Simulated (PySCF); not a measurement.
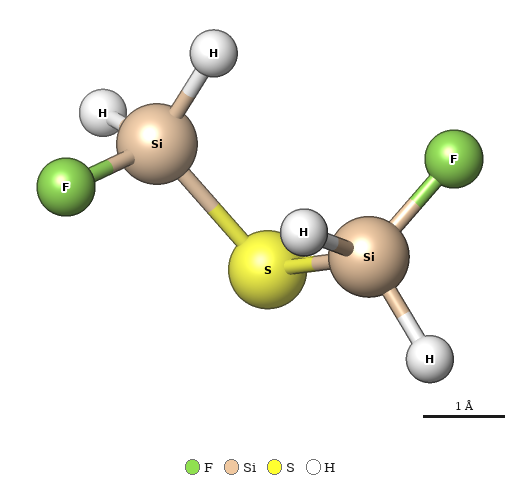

Figure 1. The input geometry (ball-and-stick view, seen at a tilt). Bond lengths as drawn: F–Si 1.62 Å, H–Si 1.48 to 1.49 Å and S–Si 2.14 Å.

Run report: Si2H4SF2, NMR shielding calculation

- system: Si2H4SF2, SMILES F[SiH2]S[SiH2]F
- method: GIAO WP04/pcSseg-2 NMR shielding, non-relativistic, gas phase (PySCF 2.14.0)

The geometry comes from this level: PBE0-D3(BJ)/def2-SVP. Figures and captions count atoms from 1; the log counts them from 0 in places.

**Input**
```
{"job": {"kind": "nmr", "xc": "WP04", "basis": "pcSseg-2", "pop": false}, "charge": 0, "multiplicity": 1}
F     -1.849585     0.373730     1.557446
Si    -1.603571    -0.146130     0.041176
S      0.077538    -1.462537    -0.031754
Si     1.621719     0.012297    -0.052020
F      1.842895     0.583175    -1.553558
H     -2.785092    -0.936276    -0.381659
H     -1.363291     1.056047    -0.797310
H      2.869496    -0.663563     0.377441
H      1.247858     1.165807     0.806126
```

The first line tells a small driver script what to run in PySCF; the rest is the geometry in Å.

Hardware: 1 CPU thread, shared host.

Launched with:
```bash
OMP_NUM_THREADS=1 python <driver script> task.json out
```

**What the program printed**
```
coarse grid: 9528 points
cycle   1  E = -1193.1262917359  dE =  2.827e-01  |g| = 1.248e+00  |ddm| = 2.372e+00
cycle   2  E = -1192.5264879505  dE =  5.998e-01  |g| = 2.316e+00  |ddm| = 1.662e+00
cycle   3  E = -1193.3496495609  dE = -8.232e-01  |g| = 1.707e-01  |ddm| = 1.199e+00
cycle   4  E = -1193.3536293706  dE = -3.980e-03  |g| = 9.399e-02  |ddm| = 2.111e-01
cycle   5  E = -1193.3557472768  dE = -2.118e-03  |g| = 1.507e-02  |ddm| = 9.854e-02
cycle   6  E = -1193.3557953376  dE = -4.806e-05  |g| = 4.902e-03  |ddm| = 1.740e-02
cycle   7  E = -1193.3558010424  dE = -5.705e-06  |g| = 8.167e-04  |ddm| = 4.495e-03
final grid: 80296 points
cycle   8  E = -1193.3589488735  dE = -4.690e-05  |g| = 3.064e-03  |ddm| = 1.928e-02
cycle   9  E = -1193.3589483390  dE =  5.345e-07  |g| = 2.930e-03  |ddm| = 4.782e-03
cycle  10  E = -1193.3589500812  dE = -1.742e-06  |g| = 5.938e-04  |ddm| = 3.151e-03
cycle  11  E = -1193.3589501844  dE = -1.032e-07  |g| = 1.178e-04  |ddm| = 7.515e-04
cycle  12  E = -1193.3589501879  dE = -3.488e-09  |g| = 3.257e-05  |ddm| = 1.360e-04
cycle  13  E = -1193.3589501880  dE = -1.899e-10  |g| = 1.167e-05  |ddm| = 2.479e-05
```

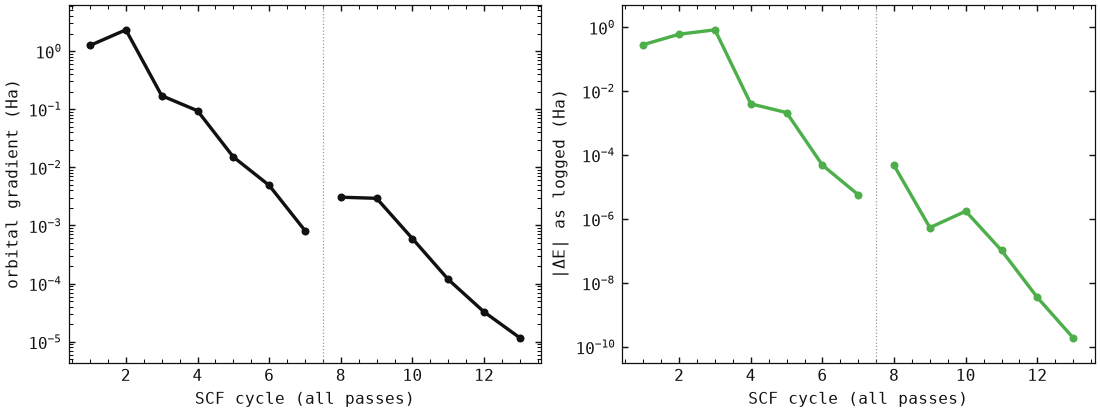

Figure 2. Convergence of the self-consistent field: orbital gradient and size of the energy change against the SCF cycle. The dotted line marks the change from a coarse to the final integration grid. The first 7 cycles use a coarse grid, the final grid takes over at cycle 8, and the field converges after 13 cycles in all.

```
converged SCF energy = -1193.3589501880

GIAO shielding tensors (ppm)
atom      isotropic    diamagn.    paramagn.     s11        s22        s33       span
  0 F      356.093     471.636    -115.543    310.303    357.166    400.811     90.508
  1 Si     340.098     878.865    -538.767    291.932    345.591    382.770     90.838
  2 S      624.981    1063.739    -438.758    496.817    646.893    731.233    234.416
  3 Si     340.284     878.857    -538.573    291.555    345.630    383.666     92.111
  4 F      356.024     471.544    -115.520    310.495    356.813    400.763     90.268
  5 H       26.678      28.447      -1.769     22.891     25.112     32.032      9.141
  6 H       26.569      30.759      -4.191     22.826     25.901     30.979      8.152
  7 H       26.683      28.455      -1.772     22.879     25.140     32.030      9.151
  8 H       26.562      30.797      -4.235     22.787     25.962     30.938      8.151
```

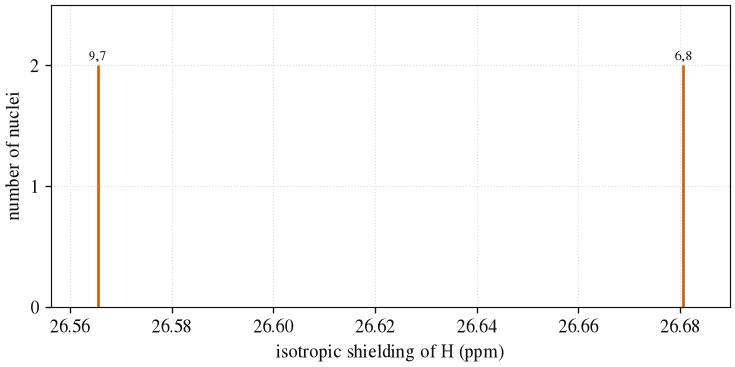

Figure 3. Isotropic shieldings of the hydrogen nuclei in this fixed geometry, labelled by atom number; shielding grows to the right, so chemical shift grows to the left. The least shielded is H9 (26.6 ppm), the most shielded H8 (26.7 ppm).

**Results in brief**

| quantity | value |
| --- | --- |
| outcome | converged |
| total energy | −1193.358950 hartree |
| HOMO | −9.36 eV |
| LUMO | −2.05 eV |
| dipole moment | 0.06 D |
| isotropic shielding, F | 356.0 to 356.1 ppm |
| isotropic shielding, Si | 340.1 to 340.3 ppm |
| isotropic shielding, S | 625.0 ppm |
| isotropic shielding, H | 26.6 to 26.7 ppm |
| wall time | 25 s |
| peak memory | 1.1 GiB |

Hardware used: one thread of Arm Neoverse V1. The machine was shared with other jobs.
